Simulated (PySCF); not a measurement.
C3H10N2Si (SMILES [SiH3]N1CCCN1)

| atom | x (Å) | y (Å) | z (Å) |
| --- | --- | --- | --- |
| Si | 2.0711 | -0.2618 | 0.5856 |
| N | 0.7723 | 0.1741 | -0.4658 |
| C | -0.1953 | 1.2174 | -0.1780 |
| C | -1.4745 | 0.4690 | 0.2464 |
| C | -1.1790 | -0.9817 | -0.2025 |
| N | 0.0386 | -0.9156 | -1.0064 |
| H | 2.7748 | 1.0028 | 0.8087 |
| H | 2.8207 | -1.2439 | -0.1851 |
| H | 1.7030 | -0.8219 | 1.8974 |
| H | 0.1810 | 1.8922 | 0.5869 |
| H | -0.3786 | 1.7933 | -1.0958 |
| H | -2.3551 | 0.8746 | -0.2497 |
| H | -1.6272 | 0.5213 | 1.3227 |
| H | -1.9920 | -1.4315 | -0.7712 |
| H | -0.9634 | -1.6124 | 0.6641 |
| H | -0.2040 | -0.6668 | -1.9687 |

Geometry: GFN2-xTB.

Method: PBE0/pcSseg-1, SCF density, gas phase, non-relativistic in PySCF 2.14.0.

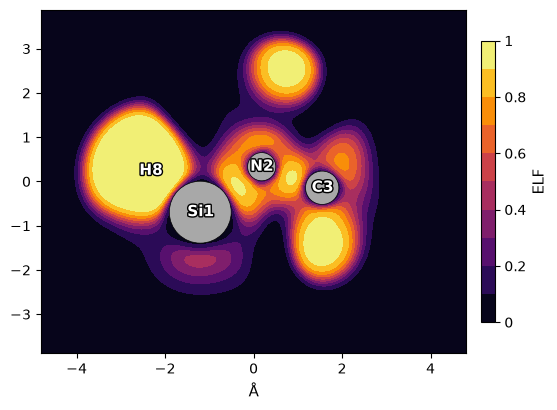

Figure 1. Electron localisation function on the plane of atoms N2, Si1 and H8. Grey discs cover the atomic cores.

**Interpret the plot.**

- The plane passes through Si, N, C and H nuclei.
- C–N (1.45 Å): the ELF peaks at about 0.90 between the atoms, as expected for a covalent bond.
- Si–N (1.73 Å): the ELF peaks at about 0.90 between the atoms, as expected for a polar covalent bond.
- Si–H (1.46 Å): the ELF climbs to about 1 towards the hydrogen, as it does in any bond to H.

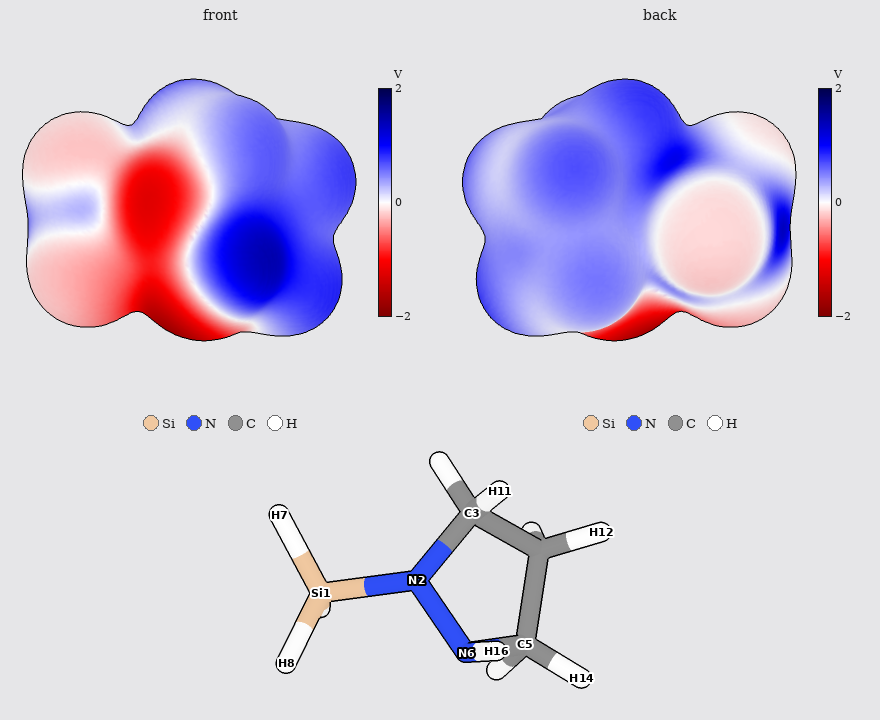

Figure 2. The electrostatic potential painted on the density surface at 0.002 e/bohr³, seen from the front and from behind; red is negative and blue positive. The bare structure is drawn below in the same view.

**Describe the electrostatic potential map.**

The most negative region (about −1.6 V) lies over N6, the most positive (about +1.4 V) over H16. N6 is a likely acceptor of a hydrogen bond.

Time and hardware: the PBE0/pcSseg-1 NMR shielding run behind this (16 atoms in its input) needed 24 s of wall time on one thread of Arm Neoverse V1, with a peak memory of 0.69 GiB. The host was shared with other jobs.
